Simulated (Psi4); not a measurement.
# NaF (SMILES [F][Na]) at TPSSh/cc-pVTZ

What is the vertical ionisation energy of NaF at TPSSh/cc-pVTZ? 

The results are computed with Psi4 1.11.

1 further run of the same task is left out (it didn't finish).

## 1. The structure to begin with

NaF: 2 atoms, total charge 0, spin state singlet. As SMILES, `[F][Na]`. The coordinates come from a PBE0-D4/def2-TZVP relaxation.

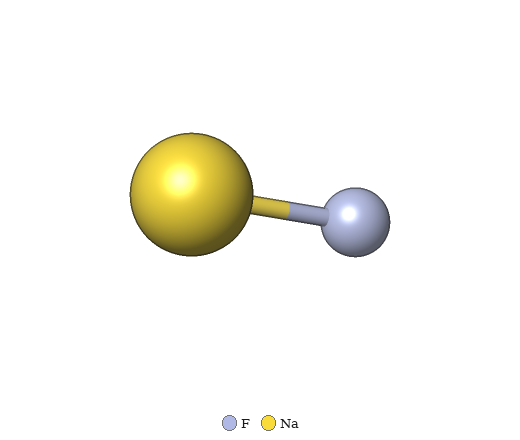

Viewed from a chosen angle; fluorine light blue, sodium yellow.

## 2. Energy and gradient at TPSSh/cc-pVTZ

Contents of job.in:

```
memory 1600 mb

molecule molecule1 {
  0 1
  F     -0.804100     0.240100    -0.422400
  Na     0.833600    -0.300300     0.426500
  symmetry c1
  no_reorient
  no_com
}

set basis cc-pVTZ
set reference rks
set puream true
set e_convergence 1e-09
set d_convergence 1e-08
set scf_type pk
set dft_radial_points 99
set dft_spherical_points 590

E, wfn = gradient('tpssh', return_wfn=True)
oeprop(wfn, 'MAYER_INDICES', 'MULLIKEN_CHARGES', 'LOWDIN_CHARGES', title='TPSSH')
```

Run with:

```console
$ psi4 -i job.in -o job.out -n 1
```

job.out:

```text
[...]
  Running in c1 symmetry.
[...]
  Nuclear repulsion =   27.254943605581591
[...]
  Multiplicity = 1
[...]
  Nalpha       = 10
  Nbeta        = 10
[...]
    Number of basis functions: 64
[...]
   @RKS iter   1:  -262.04559568217354   -2.85465e-01   1.10172e-02 ADIIS/DIIS
[...]
   @RKS iter  10:  -262.21824720982301   -2.16005e-12   6.50345e-09 DIIS
[...]
    Orbital Energies [Eh]
    ---------------------
    Doubly Occupied:
       1A    -38.379180     2A    -24.391995     3A     -2.185484
       4A     -1.112080     5A     -1.112080     6A     -1.110534
       7A     -0.922143     8A     -0.215640     9A     -0.207505
      10A     -0.207505
[...]
  @RKS Final Energy:  -262.21824720982301
   => Energetics <=
    Nuclear Repulsion Energy =             27.2549436055815910
    One-Electron Energy =                -423.8442543915226111
    Two-Electron Energy =                 156.9589638839345298
    DFT Exchange-Correlation Energy =     -22.5879003078165361
    Empirical Dispersion Energy =           0.0000000000000000
    VV10 Nonlocal Energy =                  0.0000000000000000
    Total Energy =                       -262.2182472098230051
[...]
 Multipole Moments:
 ------------------------------------------------------------------------------------
     Multipole            Electronic (a.u.)      Nuclear  (a.u.)        Total (a.u.)
 ------------------------------------------------------------------------------------
 L = 1.  Multiply by 2.5417464519 to convert [e a0] to [Debye]
 Dipole X            :         -1.0238857            3.6522737            2.6283880
 Dipole Y            :          1.2915209           -2.1588231           -0.8673022
 Dipole Z            :         -0.3192453            1.6816673            1.3624220
 Magnitude           :                                                    3.0849360
[...]
  -Total Gradient:
     Atom            X                  Y                   Z
    ------   -----------------  -----------------  -----------------
       1        0.004228463551    -0.001395287112     0.002191819447
       2       -0.004188913335     0.001382236531    -0.002171318635
[...]
  Mulliken Charges: (a.u.)
   Center  Symbol    Alpha    Beta     Spin     Total
       1     F     4.78902  4.78902  0.00000 -0.57804
       2    NA     5.21098  5.21098  0.00000  0.57804
   Total alpha = 10.00000, Total beta = 10.00000, Total charge =  0.00000
  Lowdin Charges: (a.u.)
   Center  Symbol    Alpha    Beta     Spin     Total
       1     F     4.63770  4.63770  0.00000 -0.27539
       2    NA     5.36230  5.36230  0.00000  0.27539
  Total alpha = 10.00000, Total beta = 10.00000, Total charge =  0.00000
[...]
```

It took 12 s on 1 thread of Intel Xeon 6975P-C (Granite Rapids), shared host; peak memory 1.2 GiB.

## 3. The doublet cation: a single-point energy at UTPSSh/cc-pVTZ

Contents of input.dat:

```
memory 1.6 GB

molecule {
  1 2
  F
  Na 1 R2

  R2 = 1.922167
  symmetry c1
}

set reference uks
set puream true
set e_convergence 1e-09
set d_convergence 1e-08
set scf_type pk
set dft_radial_points 99
set dft_spherical_points 590
set maxiter 100

energy("tpssh/cc-pVTZ")
print_variables()
```

Run with:

```console
$ psi4 input.dat output.dat -n 1
```

output.dat:

```text
[...]
  Running in c1 symmetry.
[...]
  Nuclear repulsion =   27.254938752111553
[...]
  Multiplicity = 2
[...]
  Nalpha       = 10
  Nbeta        = 9
[...]
    Number of basis functions: 64
[...]
   @UKS iter   1:  -261.84205423958184   -8.19233e-02   2.26478e-03 DIIS/ADIIS
[...]
   @UKS iter   8:  -261.84720296461870   -5.05906e-12   6.53288e-09 DIIS
[...]
   @S^2 Observed:                7.516468597E-01
[...]
    Orbital Energies [Eh]
    ---------------------
    Alpha Occupied:
       1A    -38.653022     2A    -24.966059     3A     -2.456814
       4A     -1.481891     5A     -1.382363     6A     -1.381751
       7A     -1.376305     8A     -0.799863     9A     -0.713563
      10A     -0.705628
    Alpha Virtual:
      11A     -0.236379    12A     -0.146867    13A     -0.143500
      14A     -0.133403    15A     -0.067709    16A     -0.054315
      17A     -0.053444    18A     -0.049317    19A     -0.029371
      20A     -0.028451    21A     -0.028368    22A     -0.024481
      23A     -0.006045    24A      0.073962    25A      0.075747
[...]
  @UKS Final Energy:  -261.84720296461870
   => Energetics <=
    Nuclear Repulsion Energy =             27.2549387521115527
    One-Electron Energy =                -416.1267417824495851
    Two-Electron Energy =                 149.3221332719836312
    DFT Exchange-Correlation Energy =     -22.2975332062643403
    Empirical Dispersion Energy =           0.0000000000000000
    VV10 Nonlocal Energy =                  0.0000000000000000
    Total Energy =                       -261.8472029646187025
[...]
 Multipole Moments:
 ------------------------------------------------------------------------------------
     Multipole            Electronic (a.u.)      Nuclear  (a.u.)        Total (a.u.)
 ------------------------------------------------------------------------------------
 L = 1.  Multiply by 2.5417464519 to convert [e a0] to [Debye]
 Dipole X            :         -0.0000000            0.0000000           -0.0000000
 Dipole Y            :         -0.0000000            0.0000000           -0.0000000
 Dipole Z            :          1.3153218            0.1794646            1.4947864
 Magnitude           :                                                    1.4947864
[...]
```

Wall time 9 s (1 thread of Intel Xeon 6975P-C (Granite Rapids), shared host); peak memory 1.2 GiB.

## 4. Summary of results

At TPSSh/cc-pVTZ:

| quantity | value |
| --- | --- |
| singlet NaF: total energy | -262.21825 Eh |
| singlet NaF: dipole moment | 7.84 D |
| singlet NaF: HOMO energy | -5.65 eV |
| singlet NaF: LUMO energy | -1.70 eV |
| singlet NaF: HOMO–LUMO gap | 3.95 eV |
| singlet NaF: largest force on an atom | 0.255 eV/Å |
| doublet cation: total energy | -261.84720 Eh |
| doublet cation: HOMO energy (highest over α and β) | -18.44 eV |
| doublet cation: LUMO energy (lowest over α and β) | -14.85 eV |
| doublet cation: ⟨S²⟩ | 0.752 |
| vertical ionisation energy (to the doublet cation) | 10.097 eV |

Removing an electron at fixed nuclei costs 10.10 eV (974 kJ/mol). The largest force (singlet NaF) is 0.26 eV/Å: the shape isn't a stationary point for this species at this level. The negative HOMO energy of the first species, 5.65 eV, lies 4.45 eV below that difference.
